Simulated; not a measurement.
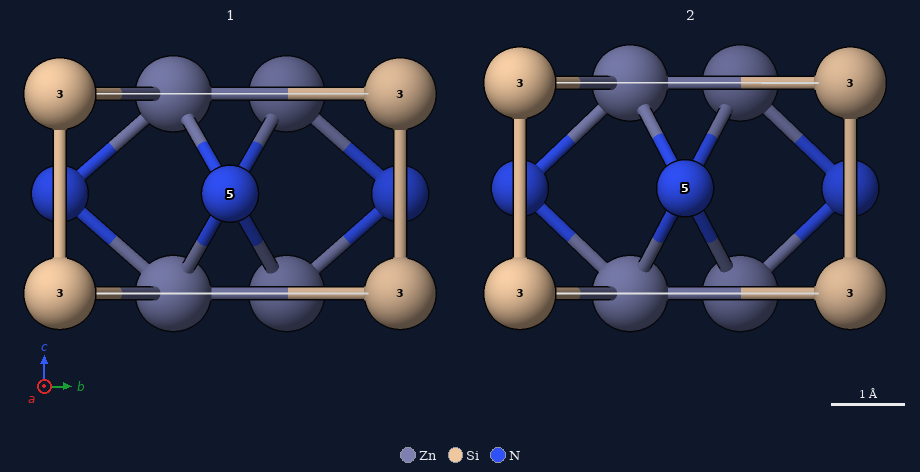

Two geometries of crystalline Zn$_{2}$SiN$_{3}$ (a generated structure, set up in P6/mmm) (coarse preliminary run), drawn at one scale. One is the start of a relaxation, the other its converged end. The picture is a ball-and-stick view of the cell of the calculation, seen along the a axis.

Theory: DFT PBE, scalar-relativistic, plane waves, PAW. Settings: plane-wave cutoff 420 eV; k-point mesh 6 × 6 × 6; occupations gaussian; smearing width 0.1 eV; no spin polarisation; cell and atoms relaxed; force threshold 0.04 eV/Å; at most 70 steps.

### Which one is relaxed?

Structure 2 is the relaxed one. The energy falls by 12.9 meV per atom in 4 accepted moves (5 points after the start). All forces vanish by symmetry, so only the cell relaxes. The pressure goes from 0.82 to 0.07 GPa. The SCF was repeated once at an unchanged geometry on a basis and grid sized afresh for the cell, which shifted the energy by 0.9 meV per atom at most. The atoms keep their places relative to the cell (all moves are under 0.005 Å). The volume changes by −0.5 %, with a = b 5.426 → 5.270 Å (−2.9 %), c 2.756 → 2.907 Å (+5.5 %). Some distances before and after: Si–Si 2.756 → 2.907 Å, Si–Zn 3.133 → 3.043 Å, N–Zn 2.086 → 2.104 Å. Among the angles between lasting bonds that change: Zn–N–Zn 82.7° → 87.4°, Zn–N–Zn 97.3° → 92.6°, N–Zn–N 82.7° → 87.4°. The space group stays P6/mmm (No. 191).

Limits of the set-up: the k-point mesh may be coarse for a cell with partly filled bands.

Timing: the PBE cell relaxation behind this (6 atoms in its input) took 25 s (wall time) on one thread of Arm Neoverse V1, with a peak memory of 0.37 GiB. The command was `dft run input.yaml --threads 1 --pin off --max-ram 2560MiB --backend cpu --events-out ev --progress --plain --runs-dir out`. The host was shared, and the program was a development build.
